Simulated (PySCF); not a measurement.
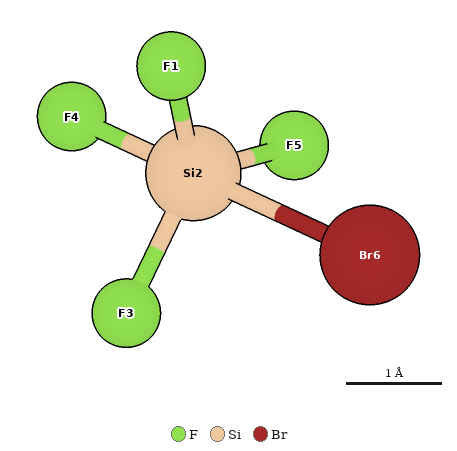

Fig. 1: The structure as given in the input (ball-and-stick view, seen at a tilt; atoms are numbered from 1 in the order of the input).

SiBrF$_{4}$ (charge −1): NMR shielding calculation

- system: SiBrF$_{4}$, charge −1
- method: GIAO PBE0/aug-pcSseg-2 NMR shielding, non-relativistic, gas phase (PySCF 2.14.0)

The geometry comes from this level: PBE0-D3(BJ)/def2-SVPD. Figures and captions count atoms from 1; the log counts them from 0 in places.

### Input
```
{"job": {"kind": "nmr", "xc": "PBE0", "basis": "aug-pcSseg-2"}, "charge": -1, "multiplicity": 1, "parts": [{"atoms": "0-4", "charge": 0, "multiplicity": 1}, {"atoms": "5-5", "charge": -1, "multiplicity": 1}]}
F      1.280752    -0.209278     1.159089
Si     0.149206    -0.489417     0.006205
F     -1.379098    -0.899295     0.435167
F     -0.251836     1.137081    -0.068643
F      0.581920    -0.510116    -1.574804
Br     0.733476    -2.849570     0.122632
```

The first line tells a small driver script what to run in PySCF; the rest is the geometry in Å.

Command:
```bash
OMP_NUM_THREADS=1 python <driver script> task.json out
```

### What the program printed
```
coarse grid: 34944 points
cycle   1  E = -3262.6733230800  dE = -9.223e-01  |g| = 1.375e+00  |ddm| = 2.426e+00
cycle   2  E = -3262.5025403311  dE =  1.708e-01  |g| = 1.641e+00  |ddm| = 1.496e+00
cycle   3  E = -3262.8443200664  dE = -3.418e-01  |g| = 2.350e-01  |ddm| = 8.713e-01
cycle   4  E = -3262.8517155564  dE = -7.395e-03  |g| = 3.977e-02  |ddm| = 1.408e-01
cycle   5  E = -3262.8518564137  dE = -1.409e-04  |g| = 2.081e-02  |ddm| = 2.973e-02
cycle   6  E = -3262.8519175445  dE = -6.113e-05  |g| = 1.302e-03  |ddm| = 9.001e-03
cycle   7  E = -3262.8519177443  dE = -1.997e-07  |g| = 6.532e-04  |ddm| = 1.915e-03
final grid: 71416 points
cycle   8  E = -3262.8519547608  dE = -3.343e-07  |g| = 7.070e-04  |ddm| = 5.262e-03
cycle   9  E = -3262.8519547286  dE =  3.228e-08  |g| = 8.355e-04  |ddm| = 1.240e-03
cycle  10  E = -3262.8519548646  dE = -1.361e-07  |g| = 5.535e-05  |ddm| = 6.362e-04
cycle  11  E = -3262.8519548649  dE = -2.806e-10  |g| = 1.619e-05  |ddm| = 3.787e-05
converged SCF energy = -3262.8519548649

GIAO shielding tensors (ppm)
atom      isotropic    diamagn.    paramagn.     s11        s22        s33       span
  0 F      272.969     468.631    -195.662    196.120    261.536    361.251    165.131
  1 Si     463.195     859.167    -395.972    418.360    485.412    485.813     67.452
  2 F      273.597     468.680    -195.083    197.087    261.980    361.725    164.638
  3 F      321.888     478.112    -156.224    286.613    286.928    392.124    105.511
  4 F      274.154     468.524    -194.370    197.893    262.378    362.189    164.296
  5 Br    2630.556    3129.754    -499.198   2427.287   2429.846   3034.535    607.248

== part 1 alone, relaxed ==
coarse grid: 5968 points
cycle   1  E = -688.7051568480  dE =  4.828e-01  |g| = 9.644e-01  |ddm| = 1.904e+00
cycle   2  E = -688.5601591085  dE =  1.450e-01  |g| = 1.422e+00  |ddm| = 1.180e+00
cycle   3  E = -688.8422956536  dE = -2.821e-01  |g| = 2.387e-02  |ddm| = 6.935e-01
cycle   4  E = -688.8423537078  dE = -5.805e-05  |g| = 8.930e-03  |ddm| = 2.411e-02
cycle   5  E = -688.8423627010  dE = -8.993e-06  |g| = 4.182e-04  |ddm| = 5.058e-03
final grid: 58344 points
cycle   6  E = -688.8399047713  dE = -5.253e-05  |g| = 2.086e-03  |ddm| = 2.877e-02
cycle   7  E = -688.8399047311  dE =  4.025e-08  |g| = 1.780e-03  |ddm| = 1.285e-03
cycle   8  E = -688.8399051109  dE = -3.799e-07  |g| = 5.585e-04  |ddm| = 9.253e-04
cycle   9  E = -688.8399051511  dE = -4.020e-08  |g| = 4.594e-05  |ddm| = 2.350e-04
cycle  10  E = -688.8399051513  dE = -1.162e-10  |g| = 2.113e-05  |ddm| = 2.139e-05
converged SCF energy = -688.8399051513

GIAO shielding tensors (ppm)
atom      isotropic    diamagn.    paramagn.     s11        s22        s33       span
  0 F      341.423     467.869    -126.446    301.638    301.672    420.959    119.321
  1 Si     450.261     869.336    -419.075    450.101    450.291    450.390      0.289
  2 F      341.415     467.878    -126.464    301.645    301.658    420.941    119.297
  3 F      341.413     467.909    -126.496    301.684    301.694    420.862    119.178
  4 F      341.418     467.891    -126.473    301.633    301.671    420.950    119.316

== part 2 alone, relaxed ==
coarse grid: 7336 points
cycle   1  E = -2573.9364699076  dE = -1.414e+00  |g| = 8.855e-01  |ddm| = 7.445e-01
cycle   2  E = -2573.9561146559  dE = -1.964e-02  |g| = 3.970e-01  |ddm| = 8.158e-01
cycle   3  E = -2573.9810640176  dE = -2.495e-02  |g| = 1.296e-01  |ddm| = 4.701e-01
cycle   4  E = -2573.9849936664  dE = -3.930e-03  |g| = 5.423e-02  |ddm| = 1.482e-01
cycle   5  E = -2573.9851896013  dE = -1.959e-04  |g| = 3.458e-04  |ddm| = 2.164e-02
cycle   6  E = -2573.9851896455  dE = -4.420e-08  |g| = 1.422e-04  |ddm| = 9.272e-04
final grid: 13080 points
cycle   7  E = -2573.9851857226  dE =  3.965e-10  |g| = 1.946e-04  |ddm| = 3.537e-04
cycle   8  E = -2573.9851857207  dE =  1.926e-09  |g| = 2.728e-04  |ddm| = 3.375e-04
cycle   9  E = -2573.9851857298  dE = -9.165e-09  |g| = 1.911e-05  |ddm| = 1.510e-04
cycle  10  E = -2573.9851857300  dE = -1.269e-10  |g| = 1.086e-07  |ddm| = 2.278e-05
converged SCF energy = -2573.9851857300

GIAO shielding tensors (ppm)
atom      isotropic    diamagn.    paramagn.     s11        s22        s33       span
  0 Br    3127.269    3127.269       0.000   3127.269   3127.269   3127.269      0.000
```

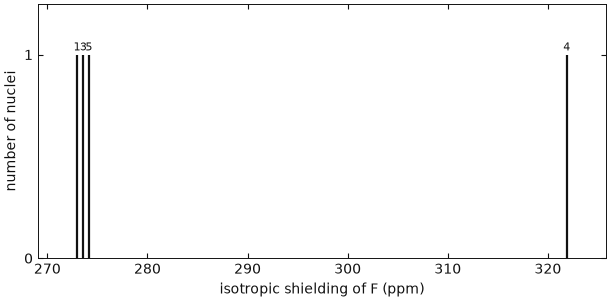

Fig. 2: Isotropic shieldings of the fluorine nuclei in this fixed geometry, labelled by atom number; shielding grows to the right, so chemical shift grows to the left. The least shielded is F1 (273.0 ppm), the most shielded F4 (321.9 ppm).

### Summary

```json
{"quantity": "outcome", "value": "converged"}
{"quantity": "total energy", "value": "−3262.851955 hartree"}
{"quantity": "HOMO", "value": "−3.25 eV"}
{"quantity": "LUMO", "value": "3.26 eV"}
{"quantity": "isotropic shielding, F", "value": "273.0 to 321.9 ppm"}
{"quantity": "isotropic shielding, Si", "value": "463.2 ppm"}
{"quantity": "isotropic shielding, Br", "value": "2630.6 ppm"}
{"quantity": "hardware", "value": "1 CPU thread, shared host"}
{"quantity": "wall time", "value": "39 s"}
{"quantity": "peak memory", "value": "1.3 GiB"}
```

Spin–orbit coupling is left out, which matters for the heavy atoms.

Hardware: one thread of AMD EPYC 9R45. The machine was shared with other jobs.
